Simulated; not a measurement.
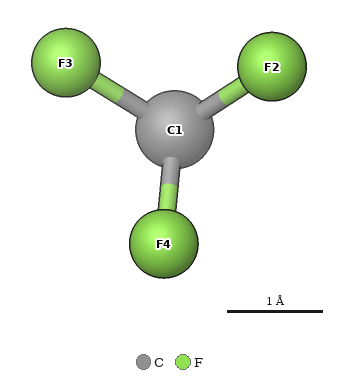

**Figure 1.** The structure as given in the input (ball-and-stick view, seen at a tilt; atoms are numbered from 1 in the order of the input).

**Run report: CF3 (charge −1), single-point calculation**

CF3, charge −1, computed with HF/def2-SVP, RHF.

The geometry was optimised with B3LYP/def2-SVP.

## The input
```yaml
crystal:
  periodic: [false, false, false]
  atoms:
    - {symbol: C, position_ang: [-0.373501, 0.620863, -0.005705]}
    - {symbol: F, position_ang: [-0.878900, 1.115789, 1.237721]}
    - {symbol: F, position_ang: [0.283442, 1.799309, -0.481285]}
    - {symbol: F, position_ang: [-1.568682, 0.682229, -0.789451]}
basis:
  gaussian:
    orbitals: def2-SVP
total_charge: -1
hamiltonian:
  xc: hf
```

Run on 8 threads of Arm Neoverse V2, 24 GiB of memory available, shared host.

Command:
```bash
dft run in.yaml --threads 8 --pin off --max-ram 17400MiB --events-out events.jsonl --progress --plain --runs-dir runs
```

## Output
```
Functional definition: HF
  name "HF"
  exchange = exact_x
  correlation = 0
534 factors; integrals over basis functions are off by at most 1.5e-3 eV
mean field evaluation 1: about -9137.1719 eV, gradient 2.8e1 eV
mean field evaluation 2: about -9137.3034 eV, gradient 2.8e1 eV
mean field evaluation 4: about -9139.0211 eV, gradient 2.8e0 eV
mean field evaluation 8: about -9139.0638 eV, gradient 7.7e-4 eV
mean field -9139.06379767 eV, -335.8543998844 hartree, gradient 4.2e-5 eV, S^2 0.000000; 0 other end points of the search recorded, 0 dependent functions left out
reference -9139.06379767 eV, -335.8543998844 hartree; 17, 17 occupied and 39, 39 virtual orbitals, 534 factors
Total energy: -9139.06379767 eV, -335.8543998844 hartree
```

## Summary

```tsv
quantity	value
outcome	converged
total energy	−335.854400 hartree
basis functions	56
SCF solution under orbital rotations	stable
peak memory	0.083 GiB
```

Timing: the run behind this (4 atoms in its input) took 0.12 s (wall time) on 8 threads of Arm Neoverse V2. The machine was shared with other jobs. The program was a development build.
